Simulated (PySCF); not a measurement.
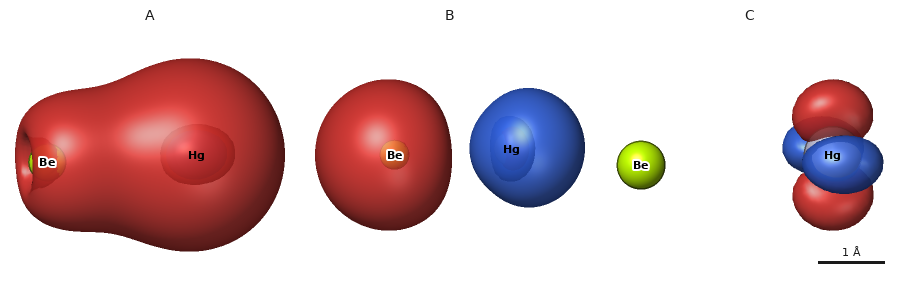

Figure. BeHg. Three frontier orbitals, each drawn at the value that holds 80 % of its norm (red and blue are the two phases), in no order; of a degenerate pair one member is drawn.

Core potentials replace the inner electrons of Hg.

These are results of PBE0/def2-SVPD, non-relativistic Hamiltonian with scalar-relativistic core potentials where named, at a bond length of 3.032 Å (PySCF), not measurements.

Label each orbital by symmetry, say whether it is occupied, and order them by energy.

Answer. Orbital C: δ, occupied, −11.94 eV; almost wholly on Hg.
Orbital A: σ, occupied, −8.29 eV; mainly on Hg (80 %).
Orbital B: σ, occupied, −5.91 eV; mainly on Be (75 %).
